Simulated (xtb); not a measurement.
# Frequency calculation, with input and output: C₂H₃BrF₂

System: C₂H₃BrF₂.
Method: GFN2-xTB (xtb 6.7.1 later snapshot).

The geometry was optimised with GFN2-xTB.

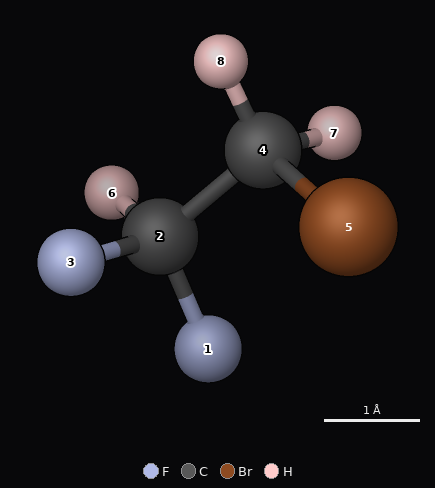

The structure (ball-and-stick view, seen at a tilt; atoms are numbered from 1 in the order of the input). Bond lengths as drawn: Br–C 1.95 Å, C–C 1.52 Å, C–F 1.35 Å and C–H 1.09 to 1.10 Å.

## The input (geom.xyz)
```
8

F     -1.360444     0.768879     0.798031
C     -0.074842     0.373790     0.694783
F      0.126807    -0.558437     1.648631
C      0.228066    -0.173416    -0.688722
Br    -0.895690    -1.704694    -1.113466
H      0.564257     1.242016     0.932159
H      0.033014     0.592486    -1.437591
H      1.263832    -0.506025    -0.733625
```

## File input.inp
```
$chrg 0
$spin 0
$end
```

Run as:
```bash
xtb geom.xyz --raman --hess --ptb --input input.inp -P 1 > out.txt 2> xtb.err
```

## Log
```
* xtb version 6.7.1
   ID    Z sym.   atoms
    1    9 F      1, 3
    2    6 C      2, 4
    3   35 Br     5
    4    1 H      6-8

           -------------------------------------------------
          |                Calculation Setup                |
           -------------------------------------------------

          program call               : xtb geom.xyz --raman --hess --ptb --input input.inp -P 1
          coordinate file            : geom.xyz
          omp threads                :                     1

           -------------------------------------------------
          |                 G F N 2 - x T B                 |
           -------------------------------------------------

      * Hamiltonian:
        H0-scaling (s, p, d)           1.850000    2.230000    2.230000
        zeta-weighting                 0.500000
      * Dispersion:
        s8                             2.700000
        a1                             0.520000
        a2                             5.000000
        s9                             5.000000
      * Repulsion:
        kExp                           1.500000    1.000000
        rExp                           1.000000
      * Coulomb:
        alpha                          2.000000
        third order                    shell-resolved
        anisotropic                    true
        a3                             3.000000
        a5                             4.000000
        cn-shift                       1.200000
        cn-exp                         4.000000
        max-rad                        5.000000

          ...................................................
          :                      SETUP                      :
          :.................................................:
          :  # basis functions                  29          :
          :  # atomic orbitals                  28          :
          :  # shells                           14          :
          :  # electrons                        32          :
          :  max. iterations                   250          :
          :  Hamiltonian                  GFN2-xTB          :
          :  restarted?                      false          :
          :  GBSA solvation                  false          :
          :  PC potential                    false          :
          :  electronic temp.          300.0000000     K    :
          :  accuracy                    1.0000000          :
          :  -> integral cutoff          0.2500000E+02      :
          :  -> integral neglect         0.1000000E-07      :
          :  -> SCF convergence          0.1000000E-05 Eh   :
          :  -> wf. convergence          0.1000000E-03 e    :
          :  Broyden damping             0.4000000          :
          :  net charge                          0          :
          :  unpaired electrons                  0          :
          ...................................................

 iter      E             dE          RMSdq      gap      omega  full diag
   1    -19.3836262 -0.193836E+02  0.562E+00    5.69       0.0  T
   2    -19.4341099 -0.504837E-01  0.376E+00    5.18       1.0  T
   3    -19.4368885 -0.277854E-02  0.145E+00    5.21       1.0  T
   4    -19.4381521 -0.126363E-02  0.590E-01    5.01       1.0  T
   5    -19.4383322 -0.180125E-03  0.425E-01    5.02       1.0  T
   6    -19.4385408 -0.208560E-03  0.227E-01    4.98       1.0  T
   7    -19.4386091 -0.683515E-04  0.381E-02    4.97       1.0  T
   8    -19.4386123 -0.314697E-05  0.130E-02    4.97       2.7  T
   9    -19.4386123 -0.700675E-07  0.476E-03    4.97       7.4  T
  10    -19.4386124 -0.215516E-07  0.103E-03    4.97      34.2  T
  11    -19.4386124 -0.815231E-09  0.615E-04    4.97      57.5  T
  12    -19.4386124 -0.776986E-09  0.201E-04    4.97     176.2  T

   *** convergence criteria satisfied after 12 iterations ***

         #    Occupation            Energy/Eh            Energy/eV
      -------------------------------------------------------------
         1        2.0000           -0.8689822             -23.6462
       ...           ...                  ...                  ...
        10        2.0000           -0.5357382             -14.5782
        11        2.0000           -0.5311612             -14.4536
        12        2.0000           -0.5284093             -14.3787
        13        2.0000           -0.5200841             -14.1522
        14        2.0000           -0.4940159             -13.4429
        15        2.0000           -0.4268687             -11.6157
        16        2.0000           -0.4261695             -11.5967 (HOMO)
        17                         -0.2435692              -6.6279 (LUMO)
        18                         -0.0113824              -0.3097
        19                          0.0102258               0.2783
        20                          0.0264866               0.7207
        21                          0.0283086               0.7703
       ...                                ...                  ...
        28                          0.3631526               9.8819
      -------------------------------------------------------------
                  HL-Gap            0.1826003 Eh            4.9688 eV
             Fermi-level           -0.3348693 Eh           -9.1123 eV

 SCC (total)                   0 d,  0 h,  0 min,  0.004 sec
 SCC setup                      ...        0 min,  0.000 sec (  1.462%)
 Dispersion                     ...        0 min,  0.000 sec (  0.626%)
 classical contributions        ...        0 min,  0.000 sec (  0.156%)
 integral evaluation            ...        0 min,  0.001 sec ( 13.504%)
 iterations                     ...        0 min,  0.002 sec ( 58.416%)
 molecular gradient             ...        0 min,  0.001 sec ( 24.299%)
 printout                       ...        0 min,  0.000 sec (  1.251%)

         :::::::::::::::::::::::::::::::::::::::::::::::::::::
         ::                     SUMMARY                     ::
         :::::::::::::::::::::::::::::::::::::::::::::::::::::
         :: total energy             -19.350639850646 Eh    ::
         :: gradient norm              0.000052239055 Eh/a0 ::
         :: HOMO-LUMO gap              4.968806410989 eV    ::
         ::.................................................::
         :: SCC energy               -19.438611358565 Eh    ::
         :: -> isotropic ES            0.031881885991 Eh    ::
         :: -> anisotropic ES          0.003424084430 Eh    ::
         :: -> anisotropic XC         -0.011579833760 Eh    ::
         :: -> dispersion             -0.004092915754 Eh    ::
         :: repulsion energy           0.087971507918 Eh    ::
         :: add. restraining           0.000000000000 Eh    ::
         :: total charge               0.000000000000 e     ::
         :::::::::::::::::::::::::::::::::::::::::::::::::::::

           -------------------------------------------------
          |                Numerical Hessian                |
           -------------------------------------------------
step length          :   0.00500
SCC accuracy         :   0.30000
Hessian scale factor :   1.00000
frozen atoms in %    :   0.00000    0
RMS gradient         :   0.00005
estimated CPU  time      0.00 min
Hessian matrix computed using GFN2-xTB.

           -------------------------------------------------
          |                      P T B                      |
           -------------------------------------------------

                              @@@ @

Calculating vibrational intensities using PTB ...
estimated CPU  time      0.02 min
... done.

writing file <hessian>, containing the non-mass-weighted Hessian matrix in atomic units (Eₕ/Bohr²).

 projected vibrational frequencies (cm⁻¹)
eigval :       -0.00    -0.00     0.00     0.00     0.00     0.00
eigval :       65.56   129.06   336.97   455.21   513.62   691.54
eigval :      847.84   924.81  1022.99  1116.79  1153.42  1221.57
eigval :     1272.72  1277.16  1395.75  2873.92  3008.78  3016.75
           -------------------------------------------------
          |                Property Printout                |
           -------------------------------------------------

    * Orbital Energies and Occupations

         #    Occupation            Energy/Eh            Energy/eV
      -------------------------------------------------------------
         1        2.0000           -0.8689837             -23.6463
       ...           ...                  ...                  ...
         4        2.0000           -0.6987879             -19.0150
         5        2.0000           -0.6484249             -17.6445
         6        2.0000           -0.6219716             -16.9247
         7        2.0000           -0.6109189             -16.6240
         8        2.0000           -0.5938476             -16.1594
         9        2.0000           -0.5549744             -15.1016
        10        2.0000           -0.5357395             -14.5782
        11        2.0000           -0.5311621             -14.4537
        12        2.0000           -0.5284108             -14.3788
        13        2.0000           -0.5200849             -14.1522
        14        2.0000           -0.4940168             -13.4429
        15        2.0000           -0.4268692             -11.6157
        16        2.0000           -0.4261698             -11.5967 (HOMO)
        17                         -0.2435695              -6.6279 (LUMO)
        18                         -0.0113831              -0.3097
        19                          0.0102249               0.2782
        20                          0.0264859               0.7207
        21                          0.0283081               0.7703
        22                          0.0362779               0.9872
        23                          0.0362780               0.9872
        24                          0.0943642               2.5678
        25                          0.1249219               3.3993
        26                          0.1528425               4.1591
        27                          0.2049462               5.5769
        28                          0.3631523               9.8819
      -------------------------------------------------------------
                  HL-Gap            0.1826003 Eh            4.9688 eV
             Fermi-level           -0.3348696 Eh           -9.1123 eV

     #   Z          covCN         q      C6AA      α(0)
     1   9          0.787    -0.209    11.330     3.976
     2   6          3.528     0.314    16.891     6.044
     3   9          0.787    -0.209    11.330     3.976
     4   6          3.742    -0.003    20.716     6.493
     5  35          0.980    -0.121   188.341    22.128
     6   1          0.923     0.059     2.207     2.323
     7   1          0.926     0.085     1.929     2.172
     8   1          0.926     0.085     1.929     2.172

 Mol. C6AA /au·bohr⁶  :       1099.289603
 Mol. C8AA /au·bohr⁸  :      38922.169148
 Mol. α(0) /au        :         49.284121

Wiberg/Mayer (AO) data.
largest (>0.10) Wiberg bond orders for each atom

 ---------------------------------------------------------------------------
     #   Z sym  total        # sym  WBO       # sym  WBO       # sym  WBO
 ---------------------------------------------------------------------------
     1   9      1.058 --     2      0.959
     2   6      3.867 --     4      0.993     1      0.959     3      0.959
                             6      0.942
     3   9      1.058 --     2      0.959
     4   6      3.970 --     2      0.993     5      0.985     7      0.973
                             8      0.973
     5  35      1.034 --     4      0.985
     6   1      0.996 --     2      0.942
     7   1      0.993 --     4      0.973
     8   1      0.993 --     4      0.973
 ---------------------------------------------------------------------------

Topologies differ in total number of bonds
Writing topology from bond orders to xtbtopo.mol

molecular dipole:
                 x           y           z       tot (Debye)
 q only:        0.918       0.684      -0.539
   full:        1.377       1.299      -0.380       4.907
molecular quadrupole (traceless):
                xx          xy          yy          xz          yz          zz
 q only:        0.216       0.153       0.092      -0.027      -0.306      -0.308
  q+dip:        0.926      -2.233      -1.851      -1.433      -2.400       0.924
   full:        0.988      -1.603      -1.424      -1.227      -2.237       0.435

           -------------------------------------------------
          |               Frequency Printout                |
           -------------------------------------------------
 projected vibrational frequencies (cm⁻¹)
eigval :       -0.00    -0.00     0.00     0.00     0.00     0.00
eigval :       65.56   129.06   336.97   455.21   513.62   691.54
eigval :      847.84   924.81  1022.99  1116.79  1153.42  1221.57
eigval :     1272.72  1277.16  1395.75  2873.92  3008.78  3016.75
 reduced masses (amu)
    1:     15.07    2:     14.42    3:      9.77    4:     16.30    5:     28.41    6:      6.63
    7:      6.30    8:     19.62    9:      2.79   10:      9.16   11:      7.05   12:      6.93
   13:      1.78   14:      3.38   15:      2.31   16:      3.66   17:      1.36   18:      1.37
   19:      1.36   20:      1.16   21:      1.10   22:      1.07   23:      1.05   24:      1.10
 IR intensities (km·mol⁻¹)
    1:      0.94    2:      0.18    3:      0.83    4:      0.16    5:      0.34    6:      2.43
    7:      0.03    8:      1.08    9:      0.00   10:     15.52   11:     18.10   12:      8.26
   13:      8.85   14:     19.97   15:    160.05   16:    117.18   17:     63.04   18:     16.99
   19:    100.05   20:     26.85   21:     14.93   22:     62.56   23:      4.35   24:      0.68
 Raman intensities (Ä⁴*amu⁻¹)
    1:      0.33    2:      0.04    3:      0.08    4:      0.07    5:      0.17    6:      0.22
    7:      0.39    8:      0.41    9:      0.15   10:      2.50   11:     14.99   12:      7.29
   13:      0.61   14:      4.67   15:      2.45   16:      2.85   17:      5.98   18:      5.04
   19:      4.16   20:      4.60   21:      4.88   22:    137.24   23:     98.79   24:     47.91
 output can be read by thermo (or use thermo option).
 writing <g98.out> molden fake output.
 recommended (thermochemical) frequency scaling factor: 1.0
           -------------------------------------------------
Molecule has the following symmetry elements: (sigma)
It seems to be the Cs point group
          |             Thermodynamic Functions             |
           -------------------------------------------------

cs  symmetry found (for desy threshold:  0.10E+00) used in thermo

          ...................................................
          :                      SETUP                      :
          :.................................................:
          :  # frequencies                          18      :
          :  # imaginary freq.                       0      :
          :  linear?                             false      :
          :  only rotor calc.                    false      :
          :  symmetry                               cs      :
          :  rotational number                       1      :
          :  scaling factor                  1.0000000      :
          :  rotor cutoff                   50.0000000 cm⁻¹ :
          :  imag. cutoff                  -20.0000000 cm⁻¹ :
          :.................................................:

    mode    ω/cm⁻¹     T·S(HO)/kcal·mol⁻¹    T·S(FR)/kcal·mol⁻¹   T·S(vib)
   ------------------------------------------------------------------------
       1     65.56    -1.27682 ( 74.72%)    -0.97597 ( 25.28%)    -1.20076
       2    129.06    -0.88252 ( 97.80%)    -0.77547 (  2.20%)    -0.88016
   ------------------------------------------------------------------------

   temp. (K)  partition function   enthalpy   heat capacity  entropy
                                   cal/mol     cal/K/mol   cal/K/mol   J/K/mol
 298.15  VIB   13.3                 1687.144     11.162     10.536
         ROT  0.209E+06              888.727      2.981     27.323
         INT  0.277E+07             2575.871     14.143     37.859
         TR   0.534E+26             1481.212      4.968     40.824
         TOT                        4057.0836    19.1112    78.6836   329.2121

       T/K    H(0)-H(T)+PV         H(T)/Eh          T*S/Eh         G(T)/Eh
   ------------------------------------------------------------------------
    298.15    0.646537E-02    0.550461E-01    0.373851E-01    0.176610E-01
   ------------------------------------------------------------------------

         :::::::::::::::::::::::::::::::::::::::::::::::::::::
         ::                  THERMODYNAMIC                  ::
         :::::::::::::::::::::::::::::::::::::::::::::::::::::
         :: total free energy         -19.332978870478 Eh   ::
         ::.................................................::
         :: total energy              -19.350639850707 Eh   ::
         :: zero point energy           0.048580712314 Eh   ::
         :: G(RRHO) w/o ZPVE           -0.030919732085 Eh   ::
         :: G(RRHO) contrib.            0.017660980229 Eh   ::
         :::::::::::::::::::::::::::::::::::::::::::::::::::::

           -------------------------------------------------
          | TOTAL ENERGY              -19.350639850707 Eh   |
          | TOTAL ENTHALPY            -19.295593764186 Eh   |
          | TOTAL FREE ENERGY         -19.332978870478 Eh   |
          | GRADIENT NORM               0.000052306062 Eh/α |
          | HOMO-LUMO GAP               4.968807112840 eV   |
           -------------------------------------------------

------------------------------------------------------------------------
------------------------------------------------------------------------
 total:
 *  cpu-time:     0 d,  0 h,  0 min,  1.365 sec
 * ratio c/w:     1.000 speedup
 SCF:
 *  cpu-time:     0 d,  0 h,  0 min,  0.004 sec
 * ratio c/w:     1.000 speedup
 analytical hessian:
 *  cpu-time:     0 d,  0 h,  0 min,  1.353 sec
 * ratio c/w:     1.000 speedup
```

## Standard error
```
normal termination of xtb
```

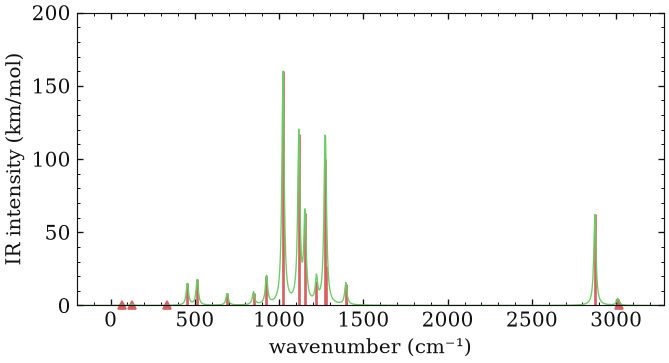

Harmonic infrared spectrum, unscaled: sticks (degenerate modes added up, dark ones marked on the axis) with a Lorentzian envelope of 16 cm⁻¹ full width, scaled to the tallest stick. 18 modes from 66 to 3017 cm⁻¹, none imaginary. The strongest line is at 1023 cm⁻¹ (160 km/mol).

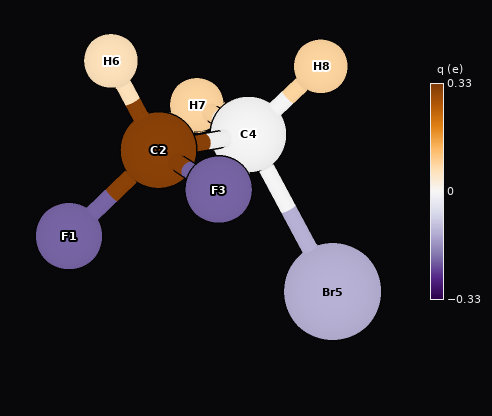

Mulliken charges, as the colour of each atom (ball-and-stick view, seen at a tilt; atoms are numbered from 1 in the order of the input). By element: F −0.21, C 0.00 to +0.31, Br −0.12 and H +0.06 to +0.08 e.

## Results in brief

```json
{"quantity": "outcome", "value": "converged"}
{"quantity": "electrons treated", "value": "32"}
{"quantity": "total energy", "value": "−19.350640 hartree"}
{"quantity": "dispersion energy", "value": "−0.004093 hartree"}
{"quantity": "basis functions", "value": "29"}
{"quantity": "HOMO", "value": "−11.60 eV"}
{"quantity": "LUMO", "value": "−6.63 eV"}
{"quantity": "zero-point energy", "value": "0.048581 hartree"}
{"quantity": "dipole moment", "value": "4.91 D"}
{"quantity": "wavenumbers, lowest and highest", "value": "66 and 3017 cm⁻¹"}
{"quantity": "hardware", "value": "1 thread of Arm Neoverse V1, 24 GiB of memory available, shared host"}
{"quantity": "wall time", "value": "1.4 s"}
{"quantity": "peak memory", "value": "0.076 GiB"}
```
